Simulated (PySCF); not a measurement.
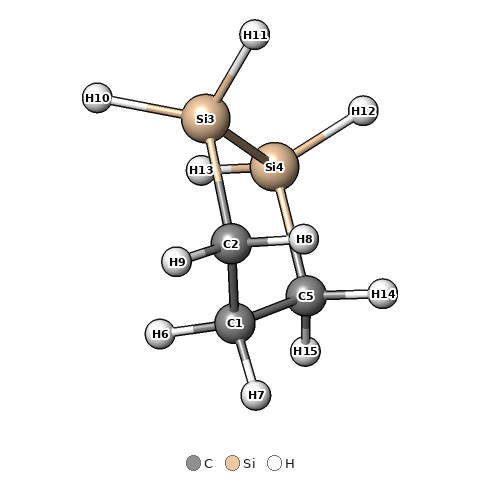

Geometry used (C₃H₁₀Si₂, SMILES C1C[SiH2][SiH2]C1).

GIAO shifts, B97-D/pcSseg-1 in PySCF, at a PBE0-D3(BJ)/def2-SVP geometry (no frequency check), against TMS for ¹³C, TMS for ¹H and TMS for ²⁹Si computed at the same level. Gas phase, fully decoupled, line heights follow the number of nuclei, widths are arbitrary (no quadrupolar broadening); values of one conformer, averaged over nuclei that symmetry, rotation about single bonds or ring flips exchange, these motions taken as fast; other conformers aren't averaged in.

Q: How many ¹³C lines appear, and where?

A: 2 signals.


```tsv
δ (ppm)	nuclei	atoms
29.8	1	C1
13.7	2	C2, C5
```

Q: Which ¹H signals does it give?

A: 3 signals.


| δ (ppm) | nuclei | atoms |
| --- | --- | --- |
| 3.70 | 4 | H10, H11, H12, H13 |
| 1.72 | 2 | H6, H7 |
| 0.94 | 4 | H8, H9, H14, H15 |

Q: Which ²⁹Si signals does it give?

A: 1 signal.


```tsv
δ (ppm)	nuclei	atoms
−62.8	2	Si3, Si4
```

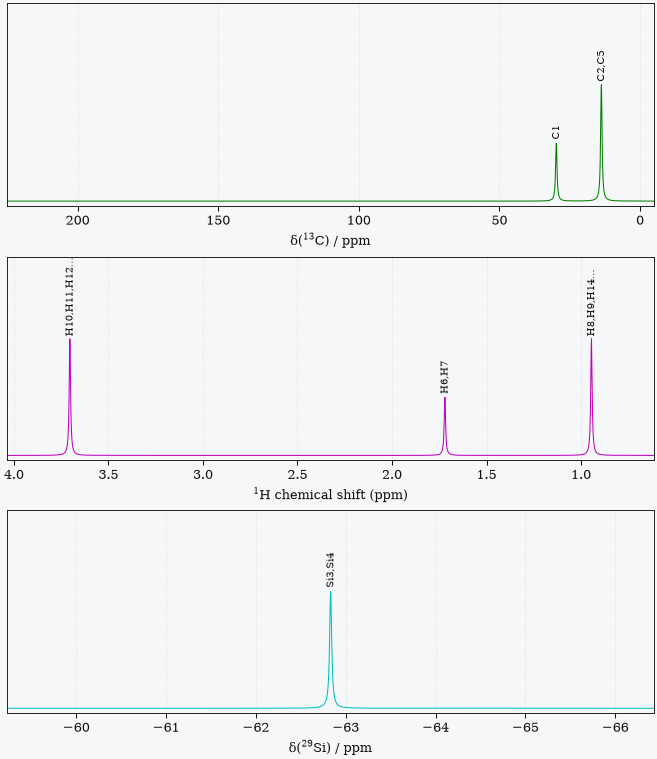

Timing: the B97-D/pcSseg-1 NMR shielding run behind this (15 atoms in its input) took 18 s of wall time on one thread of Arm Neoverse V2, with a peak memory of 0.81 GiB. The host was shared with other jobs.
